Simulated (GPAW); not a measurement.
# Core-hole calculation of the Ti K edge in Ti3Se4 (C2/m), part 2 of 3

What does one-electron theory with a core hole give for the Ti K edge of Ti3Se4 (C2/m)?

GPAW 26.7.0; X-ray absorption from dipole matrix elements to empty bands, plane-wave PAW LDA.

So far. Step 2 (Ground state of the crystal): The mesh shows no gap, so the system is treated as a metal and the core electron is put at the Fermi level (neutral cell).

## 4. Spectrum with XCH, Ti atom 5

The holes are 7.0 Å apart. In GPAW the data set carries the hole's charge, so charge=0 means a charged cell and charge=-1 a neutral one. The excited electron is kept in the cell, where it fills the lowest empty states and screens the hole. After the field has converged, empty bands are computed with the density fixed and the dipole matrix elements are summed.

The absorber has 1 Se at 2.54 Å, 2 Se at 2.55 Å, 2 Se at 2.67 Å and 1 Se at 2.80 Å (distorted octahedral, site symmetry m).

xas.py

```python
import numpy as np
from ase import Atoms
from ase.parallel import parprint, paropen
from gpaw import GPAW, PW, FermiDirac, Mixer, MixerDif, setup_paths
from gpaw.test import gen
setup_paths.insert(0, '.')
gen('Ti', name='fch1s', xcname='LDA', corehole=(1, 0, 1), write_xml=True)
from gpaw.mpi import world
world.barrier()

atoms = Atoms('Se8Ti6',
    cell=[[6.8138395, -1.80230461, 0],
     [3.80797074, 1.80230461, 5.73754526],
     [0, -7.20921844, 0]],
    scaled_positions=[[0.77269676, 0.45201228, 0.16982888],
     [0.77269676, 0.45201228, 0.66982888],
     [0.22730324, 0.54798772, 0.83017112],
     [0.22730324, 0.54798772, 0.33017112],
     [0.70084849, 0.02905775, 0.83205231],
     [0.70084849, 0.02905775, 0.33205231],
     [0.29915151, 0.97094225, 0.16794769],
     [0.29915151, 0.97094225, 0.66794769],
     [0.20849584, 0.29647724, 0.02199535],
     [0.20849584, 0.29647724, 0.52199535],
     [0.79150416, 0.70352276, 0.97800465],
     [0.79150416, 0.70352276, 0.47800465],
     [0, 0, 0],
     [0, 0, 0.5]],
    pbc=True)
atoms.calc = calc = GPAW(legacy_gpaw=True, mode=PW(430, force_complex_dtype=True), xc='LDA', setups={8: 'fch1s'},
    kpts={'size': (3, 3, 3), 'gamma': True}, occupations=FermiDirac(0.1),
    charge=-1, mixer=Mixer(0.1, 5, 50), maxiter=150,
    convergence={'density': 0.0001, 'eigenstates': 1e-6}, txt='scf.txt')
energy = atoms.get_potential_energy() + calc.get_reference_energy()
ef = calc.get_fermi_level()
out = dict(energy=energy, fermi=ef, forces=atoms.get_forces().tolist())
parprint(f'all-electron energy {energy:.4f} eV, Fermi level {ef:.4f} eV')
ev = np.array([[calc.get_eigenvalues(k, s) for k in range(len(calc.get_ibz_k_points()))] for s in range(calc.get_number_of_spins())])
out['homo'], out['lumo'], out['counts'] = ev[ev < ef].max(), ev[ev > ef].min(), sorted(set((ev < ef).sum((0, 2)).tolist()))
out['filled'] = (ev[:, 0] < ef).sum(1).tolist()

from ase.units import Ha
from gpaw.xas import dipole_matrix_elements
nb = int(calc.get_number_of_electrons() / 2) + 200
top, nb = nb, nb + 8 + nb // 12
nscf = calc.fixed_density(kpts={'size': (3, 3, 3), 'gamma': True}, nbands=nb,
    convergence={'bands': top, 'eigenstates': 5e-3}, maxiter=60, txt='nscf.txt')
cell = atoms.cell.array
ops = [cell.T @ U.T @ np.linalg.inv(cell.T) for U in nscf.wfs.kd.symmetry.op_scc]
E = np.arange(-6, 34, 0.1)
fwhm = np.interp(E, [4, 25], [0.94, 3.5])
Y, X, zero, highest = 0, 0, 1e9, 1e9
for spin in range(nscf.get_number_of_spins()):
    wfs = nscf.wfs
    mine = wfs.bd.get_slice()  # this rank's bands
    A = dipole_matrix_elements(wfs.setups[8])
    eps = np.zeros((wfs.kd.nibzkpts, nb))
    d = np.zeros((3, A.shape[1], wfs.kd.nibzkpts, nb), complex)
    for kpt in wfs.kpt_u:
        if kpt.s == spin and 8 in kpt.P_ani:
            eps[kpt.k, mine] = kpt.eps_n * Ha
            d[:, :, kpt.k, mine] = (kpt.weight * wfs.nspins / 2) ** 0.5 * np.inner(A, kpt.P_ani[8])
    world.sum(eps)
    world.sum(d)
    T = np.einsum('amkn,bmkn->abkn', d, d.conj()).real
    T = sum(np.einsum('ai,ijkn,bj->abkn', R, T, R) for R in ops) / len(ops)
    empty = eps > ef
    zero, highest = min(zero, eps[empty].min()), min(highest, eps[:, top - 1].min())
    lines = [(eps, T, empty)] if spin == 0 else lines + [(eps, T, empty)]
for eps, T, empty in lines:
    f = np.einsum('aakn->akn', T).reshape(3, -1)
    x = eps.ravel() - zero
    w = np.interp(x, E, fwhm) / 2.35482
    g = np.exp(-0.5 * ((E[:, None] - x) / w) ** 2) / (w * (2 * np.pi) ** 0.5)
    Y = Y + (f * empty.ravel()) @ g.T
    X = X + (f * ~empty.ravel()) @ g.T
out.update(E=E.round(2).tolist(), xas=Y.tolist(), xes=X.tolist(), zero=zero, valid=highest - zero, nk=len(eps), nb=nb)
for i in range(0, len(E), 10):
    parprint(f'{E[i]:7.2f}', *(f'{v:10.3e}' for v in Y[:, i]))
import json
with paropen('out.json', 'w') as f:
    json.dump(out, f)
```

Command:

```bash
$ OMP_NUM_THREADS=1 mpirun -n 4 gpaw python xas.py
```

Numbers of over 12 decimals in the logs are rounded to 6 here.

The log of the run:

```text
Input parameters:
  charge: -1
  convergence: {density: 0.0001,
                eigenstates: 1e-06}
  kpts: {gamma: True,
         size: (3, 3, 3)}
  maxiter: 150
  mixer: {backend: pulay,
          beta: 0.1,
          method: separate,
          nmaxold: 5,
          weight: 50}
  mode: {ecut: 430.0,
         force_complex_dtype: True,
         name: pw}
  occupations: {fixmagmom: False,
                name: fermi-dirac,
                width: 0.1}
  setups: {8: fch1s}

Initialize ...

[... PAW data sets ...]

Reference energy: -662198.744138  # eV

Spin-paired calculation

[... convergence settings ...]
Symmetries present (total): 1
  [... symmetry matrices ...]

27 k-points: 3 x 3 x 3 Monkhorst-Pack grid
14 k-points in the irreducible part of the Brillouin zone
       k-points in crystal coordinates                weights
   0:     0.00000000    0.00000000    0.00000000          1/27
   1:     0.00000000    0.00000000    0.33333333          2/27
   2:     0.00000000    0.33333333   -0.33333333          2/27
   3:     0.00000000    0.33333333    0.00000000          2/27
   4:     0.00000000    0.33333333    0.33333333          2/27
   5:     0.33333333   -0.33333333   -0.33333333          2/27
   6:     0.33333333   -0.33333333    0.00000000          2/27
   7:     0.33333333   -0.33333333    0.33333333          2/27
   8:     0.33333333    0.00000000   -0.33333333          2/27
   9:     0.33333333    0.00000000    0.00000000          2/27
          ...
  13:     0.33333333    0.33333333    0.33333333          2/27

Wave functions: Plane wave expansion
  Cutoff energy: 430.000 eV
  Number of coefficients (min, max): 5684, 5728
  Pulay-stress correction: 0.000000 eV/Ang^3 (de/decut=0.000000)
  Using FFTW library
  Wavefunction extrapolation:
    Improved wavefunction reuse through dual PAW basis

Occupation numbers: Fermi-Dirac:
  width: 0.1000  # eV

Eigensolver
   Davidson(niter=2)

Densities:
  Coarse grid: 35*35*35 grid
  Fine grid: 70*70*70 grid
  Total Charge: 0.000000

Density mixing:
  Method: separate
  Backend: pulay
  Linear mixing parameter: 0.1
  old densities: 5
  Width of damping distribution: 1.1
  Damping of long wavelength oscillations: 50

[... Hamiltonian set-up ...]
Number of atoms: 14
Number of atomic orbitals: 110
Number of bands in calculation: 77
Number of valence electrons: 121
Bands to converge: occupied

... initialized

Initializing position-dependent things.

Density initialized from atomic densities
Creating initial wave functions:
  77 bands from LCAO basis set

                          Se

                        Se

                    Se        Ti
                  Ti        Se
                 Se        Ti
            Ti  Ti        Se

         Ti           Se

                   Se

Atomic positions and initial magnetic moments

Positions:
   0 Se     6.986281   -1.802305    2.593441    ( 0.0000,  0.0000,  0.0000)
   1 Se     6.986281   -5.406914    2.593441    ( 0.0000,  0.0000,  0.0000)
   2 Se     3.635529   -5.406914    3.144104    ( 0.0000,  0.0000,  0.0000)
   3 Se     3.635529   -1.802305    3.144104    ( 0.0000,  0.0000,  0.0000)
   4 Se     4.886120   -7.209218    0.166720    ( 0.0000,  0.0000,  0.0000)
   5 Se     4.886120   -3.604609    0.166720    ( 0.0000,  0.0000,  0.0000)
   6 Se     5.735690   -0.000000    5.570825    ( 0.0000,  0.0000,  0.0000)
[...]
11 Ti     8.072176   -3.604609    4.036494    ( 0.0000,  0.0000,  0.0000)
  12 Ti     0.000000    0.000000    0.000000    ( 0.0000,  0.0000,  0.0000)
  13 Ti     0.000000   -3.604609    0.000000    ( 0.0000,  0.0000,  0.0000)

Unit cell:
           periodic     x           y           z      points  spacing
  1. axis:    yes    6.813840   -1.802305    0.000000    35     0.1622
  2. axis:    yes    3.807971    1.802305    5.737545    35     0.1639
  3. axis:    yes    0.000000   -7.209218    0.000000    35     0.1800

  Lengths:   7.048171   7.118172   7.209218
  Angles:  104.666816  75.184198  63.100116

Effective grid spacing dv^(1/3) = 0.1873

iter:   1  -149.337471
iter:   2  -116.399200   -0.21  -1.03
iter:   3  -108.307085   -1.16  -1.24
iter:   4  -107.607221   -1.35  -1.36
iter:   5  -107.385488   -2.03  -1.38
iter:   6  -107.087039   -1.69  -1.45
iter:   7  -106.890315   -2.00  -1.64
iter:   8  -106.882421   -2.54  -1.84
iter:   9  -106.879353c  -2.81  -2.00
iter:  10  -106.876718c  -2.83  -2.15
iter:  11  -106.875232c  -3.38  -2.40
iter:  12  -106.872224c  -3.67  -2.60
iter:  13  -106.868359c  -3.78  -2.64
iter:  14  -106.869561c  -3.92  -2.72
iter:  15  -106.869023c  -4.43  -2.78
[...]
iter:  19  -106.868718c  -5.27  -3.19
iter:  20  -106.869025c  -5.82  -3.32
iter:  21  -106.869021c  -5.71  -3.37
iter:  22  -106.869153c  -6.04c -3.55
iter:  23  -106.869239c  -6.34c -3.66
iter:  24  -106.868810c  -6.23c -3.87
iter:  25  -106.869092c  -6.47c -3.84
iter:  26  -106.869062c  -7.07c -4.34c

Converged after 26 iterations.

Dipole moment: (0.381482, -0.281880, 0.091917) |e|*Ang

Energy contributions relative to reference atoms: (reference = -662198.744138)

Kinetic:        +96.429407
Potential:      -98.650373
External:        +0.000000
XC:            -103.415690
Entropy (-ST):   -0.466828
Local:           -0.998991
SIC:             +0.000000
--------------------------
Free energy:   -107.102476
Extrapolated:  -106.869062

Showing only first 2 kpts
 Kpt  Band  Eigenvalues  Occupancy
  0    58      6.84291    1.99376
  0    59      6.89988    1.98900
  0    60      7.18590    1.82389
  0    61      7.41581    1.01923

  1    58      7.08513    1.93190
  1    59      7.21743    1.76624
  1    60      7.41409    1.02786
[...]
Fermi level: 7.41966

No gap
No difference between direct/indirect transitions

Forces in eV/Ang:
  0 Se    0.48679    0.00372   -0.25720
  1 Se    0.26378   -0.01358   -0.22352
  2 Se   -0.39812   -0.18418    0.03489
  3 Se   -0.38885    0.19091    0.04374
  4 Se   -0.09044    0.01015    0.02952
  5 Se    0.11683   -0.01120   -0.07435
  6 Se   -0.01965    0.19022    0.20351
[...]
11 Ti    0.21245    0.22619   -0.13644
 12 Ti    0.13257    0.00976    0.08181
 13 Ti   -0.00248   -0.00790   -0.01423
Scalar-relativistic atomic LDA calculation for Ti (Titanium, Z=22)
Core hole in 1s state (1s occupation: 1.0)
600 radial gridpoints.
|------------------------------------------------|
|------------------------------------------------|
[... the atom generator's iteration count ...]

Energy contributions:
-------------------------
Kinetic:     +672.671614
XC:           -34.028348
Potential:  -1307.172598
-------------------------
Total:       -668.529332

state      eigenvalue         ekin         rmax
-----------------------------------------------
1s^1.0 :  -187.828620   240.500426        0.045
2s^2.0 :   -22.002726    43.832967        0.262
2p^6.0 :   -18.989232    43.629197        0.209
3s^2.0 :    -2.983269     9.467322        0.829
3p^6.0 :    -2.108060     8.391345        0.840
3d^2.0 :    -0.666650     5.344221        0.850
4s^2.0 :    -0.460559     1.379460        2.509
4p^0.0 :    -0.300118     0.992184        2.957
-----------------------------------------------
(units: Bohr and Hartree)

Generating PAW setup
Kinetic energy of the core from tauc = 593.006445
Cutoffs:
rc(s)=2.400
rc(p)=2.000
rc(d)=2.000
rc(vbar)=1.800
rc(comp)=2.300
rc(nct)=2.400

Kinetic energy of the core states: 589.941539
Charge: 1.0
Core electrons: 9.0
Valence electrons: 12.0
Pseudo-core charge: 0.000000
Shape function alpha=1.890
Pseudo-electron charge 5.350237
state    eigenvalue         norm
--------------------------------
3s(2) :    -2.983269     0.223229
4s(2) :    -0.460559     1.020774
3p(6) :    -2.108060     0.336604
4p(0) :    -0.300118     0.967107
3d(2) :    -0.666650     0.421304
*d    :     0.333350
--------------------------------

Diagonalizing with gridspacing h=0.050

state   all-electron     PAW
-------------------------------
3s:      -2.983269    -2.983558
3p:      -2.108060    -2.108705
3d:      -0.666650    -0.667242
*f:                   -0.026873
-------------------------------
all-electron energy -662305.6132 eV, Fermi level 7.4197 eV
[...]
31.00  4.818e-07  3.938e-07  4.485e-07
  32.00  4.761e-07  3.635e-07  4.384e-07
  33.00  4.616e-07  3.625e-07  4.278e-07
```

Elapsed: 6.5 min, on 4 MPI ranks of AMD EPYC 7571, shared host; peak memory 0.55 GiB.

The Ti K spectrum, Ti atom 5, excited-electron core hole (neutral cell) (energy from the lowest empty level; intensity scaled to a mean of 1 over the first 20 eV; polarised curves are means over the symmetry-equivalent atoms):

| E (eV) | isotropic | ε ∥ x | ε ∥ y | ε ∥ z |
| --- | --- | --- | --- | --- |
| -2.0 | 0.00 | 0.00 | 0.00 | 0.00 |
| -0.5 | 0.03 | 0.03 | 0.03 | 0.03 |
| 1.0 | 0.20 | 0.22 | 0.21 | 0.16 |
| 2.5 | 0.24 | 0.30 | 0.24 | 0.20 |
| 4.0 | 0.13 | 0.10 | 0.11 | 0.18 |
| 5.5 | 0.82 | 0.72 | 0.88 | 0.87 |
| 7.0 | 1.44 | 1.34 | 1.50 | 1.49 |
| 8.5 | 1.90 | 1.97 | 1.98 | 1.75 |
| 10.0 | 1.50 | 1.45 | 1.57 | 1.47 |
| 11.5 | 1.14 | 1.21 | 0.98 | 1.22 |
| 13.0 | 1.27 | 1.29 | 1.15 | 1.37 |
| 14.5 | 1.18 | 1.18 | 1.14 | 1.23 |
| 16.0 | 1.05 | 1.08 | 1.02 | 1.05 |
| 17.5 | 1.04 | 1.04 | 1.09 | 0.99 |
| 19.0 | 1.12 | 1.16 | 1.14 | 1.06 |
| 20.5 | 1.07 | 1.06 | 1.10 | 1.04 |
| 22.0 | 1.00 | 0.94 | 1.09 | 0.97 |
| 23.5 | 0.99 | 0.92 | 1.09 | 0.95 |
| 25.0 | 0.95 | 0.91 | 0.99 | 0.96 |
| 26.5 | 0.97 | 0.94 | 0.94 | 1.02 |
| 28.0 | 0.99 | 0.99 | 0.97 | 1.02 |
| 29.5 | 0.97 | 1.00 | 0.93 | 0.97 |
| 31.0 | 0.90 | 0.99 | 0.81 | 0.92 |

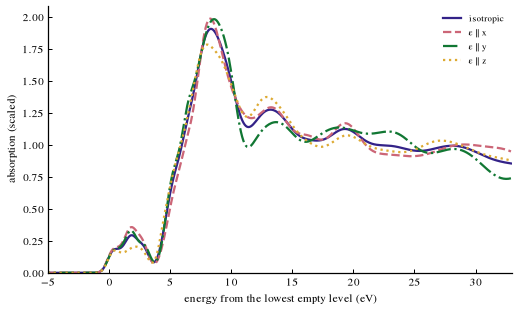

The Ti K edge, Ti atom 5, excited-electron core hole (neutral cell): main maxima at 8.3, 13.2 and 19.3 eV.

Main maxima below 30 eV (height): 1.9 eV (0.29), 8.3 eV (1.91), 13.2 eV (1.28), 19.3 eV (1.12) and 28.1 eV (0.99). A K edge sees empty p states. The first eV above the zero hold little dipole weight, as the lowest empty bands are of d character; the main edge, of 4p character, rises through 0.6 near 5 eV above the zero.

The total-energy difference is 4970.23 eV. One term is added: -22.68 eV, since the hole is spin-paired here and a spin-polarised one costs that much less in the free atom (computed apart). The photon energy is then 4947.55 eV. The tabulated edge of the element is 4966 eV. The functional leaves an error in such absolute values: in the free atom LDA prices this hole 13.2 eV below PBE (computed apart), and PBE is itself good to a few eV.

## 5. Spectrum with XCH, Ti atom 7

The holes are 7.0 Å apart. The excited electron is kept in the cell, where it fills the lowest empty states and screens the hole. After the field has converged, empty bands are computed with the density fixed and the dipole matrix elements are summed.

The absorber has 2 Se at 2.60 Å and 4 Se at 2.64 Å (octahedral, site symmetry 2/m).

xas.py, as its differences from that of step 4:

```diff
@@ -29,3 +29,3 @@
     pbc=True)
-atoms.calc = calc = GPAW(legacy_gpaw=True, mode=PW(430, force_complex_dtype=True), xc='LDA', setups={8: 'fch1s'},
+atoms.calc = calc = GPAW(legacy_gpaw=True, mode=PW(430, force_complex_dtype=True), xc='LDA', setups={12: 'fch1s'},
     kpts={'size': (3, 3, 3), 'gamma': True}, occupations=FermiDirac(0.1),
@@ -55,3 +55,3 @@
     mine = wfs.bd.get_slice()  # this rank's bands
-    A = dipole_matrix_elements(wfs.setups[8])
+    A = dipole_matrix_elements(wfs.setups[12])
     eps = np.zeros((wfs.kd.nibzkpts, nb))
@@ -59,5 +59,5 @@
     for kpt in wfs.kpt_u:
-        if kpt.s == spin and 8 in kpt.P_ani:
+        if kpt.s == spin and 12 in kpt.P_ani:
             eps[kpt.k, mine] = kpt.eps_n * Ha
-            d[:, :, kpt.k, mine] = (kpt.weight * wfs.nspins / 2) ** 0.5 * np.inner(A, kpt.P_ani[8])
+            d[:, :, kpt.k, mine] = (kpt.weight * wfs.nspins / 2) ** 0.5 * np.inner(A, kpt.P_ani[12])
     world.sum(eps)
```

The log of the run:

```text
Input parameters:
  charge: -1
  convergence: {density: 0.0001,
                eigenstates: 1e-06}
  kpts: {gamma: True,
         size: (3, 3, 3)}
  maxiter: 150
  mixer: {backend: pulay,
          beta: 0.1,
          method: separate,
          nmaxold: 5,
          weight: 50}
  mode: {ecut: 430.0,
         force_complex_dtype: True,
         name: pw}
  occupations: {fixmagmom: False,
[...]
*d    :     0.333350
--------------------------------

Diagonalizing with gridspacing h=0.050

state   all-electron     PAW
-------------------------------
3s:      -2.983269    -2.983558
3p:      -2.108060    -2.108705
3d:      -0.666650    -0.667242
*f:                   -0.026873
-------------------------------
all-electron energy -662305.4849 eV, Fermi level 7.3853 eV
[...]
32.00  4.684e-07  3.515e-07  4.141e-07
  33.00  4.322e-07  3.427e-07  4.285e-07
[key lines of the parts left out:]
Converged after 22 iterations.
Dipole moment: (0.000000, 0.000000, 0.000000) |e|*Ang
Free energy:   -106.997958
Fermi level: 7.38527
```

Run time: 6.1 min. Hardware: 4 MPI ranks; peak memory 0.55 GiB; 24 min of CPU time.

The Ti K spectrum, Ti atom 7, excited-electron core hole (neutral cell) (energy from the lowest empty level; intensity scaled to a mean of 1 over the first 20 eV; polarised curves are means over the symmetry-equivalent atoms):

| E (eV) | isotropic | ε ∥ x | ε ∥ y | ε ∥ z |
| --- | --- | --- | --- | --- |
| -2.0 | 0.00 | 0.00 | 0.00 | 0.00 |
| -0.5 | 0.02 | 0.01 | 0.01 | 0.02 |
| 1.0 | 0.20 | 0.16 | 0.21 | 0.24 |
| 2.5 | 0.29 | 0.21 | 0.37 | 0.31 |
| 4.0 | 0.12 | 0.12 | 0.14 | 0.11 |
| 5.5 | 0.88 | 0.74 | 1.05 | 0.83 |
| 7.0 | 1.33 | 1.42 | 1.47 | 1.08 |
| 8.5 | 2.01 | 2.23 | 2.05 | 1.74 |
| 10.0 | 1.41 | 1.31 | 1.35 | 1.58 |
| 11.5 | 1.15 | 1.13 | 1.00 | 1.31 |
| 13.0 | 1.29 | 1.21 | 1.17 | 1.50 |
| 14.5 | 1.09 | 1.14 | 1.05 | 1.09 |
| 16.0 | 1.07 | 1.13 | 1.09 | 1.00 |
| 17.5 | 1.08 | 1.15 | 1.09 | 1.01 |
| 19.0 | 1.13 | 1.18 | 1.10 | 1.11 |
| 20.5 | 1.01 | 0.96 | 1.08 | 1.00 |
| 22.0 | 0.96 | 0.83 | 1.06 | 1.00 |
| 23.5 | 0.97 | 0.83 | 1.02 | 1.06 |
| 25.0 | 0.94 | 0.92 | 0.94 | 0.96 |
| 26.5 | 0.92 | 0.96 | 0.90 | 0.90 |
| 28.0 | 0.94 | 0.97 | 0.92 | 0.92 |
| 29.5 | 0.94 | 1.03 | 0.90 | 0.89 |
| 31.0 | 0.88 | 1.01 | 0.78 | 0.84 |

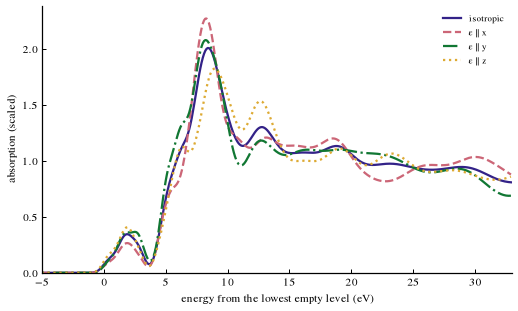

The Ti K edge, Ti atom 7, excited-electron core hole (neutral cell): main maxima at 8.4, 12.8 and 18.8 eV.

Main maxima below 30 eV (height): 1.9 eV (0.34), 8.4 eV (2.01), 12.8 eV (1.30) and 18.8 eV (1.13). 

The total-energy difference is 4970.36 eV. With the free-atom term of -22.68 eV for this edge, the photon energy is 4947.68 eV.

(Continued in part 3 of 3.)

[Banner, clock and machine lines of the logs are left out without a mark of their own.]

[Logs are printed without paths, hosts, clocks, repeated set-up lines and the standing remarks that a program may print on its own settings, such as how far it seeks lower states.]

[Hosts, paths, dates, database ids (printed as entryN), source tags and the programs' standing remarks are cut or masked in the printed files.]

[Lists of maxima count a maximum above −3 eV only where it reaches 4 % of the highest in the window and stands out from its surroundings by 2 % of it (1.5 % where it reaches 55 %); shoulders and weaker maxima are passed over, and of the rest the first, up to two pre-edge ones and the few strongest are named.]
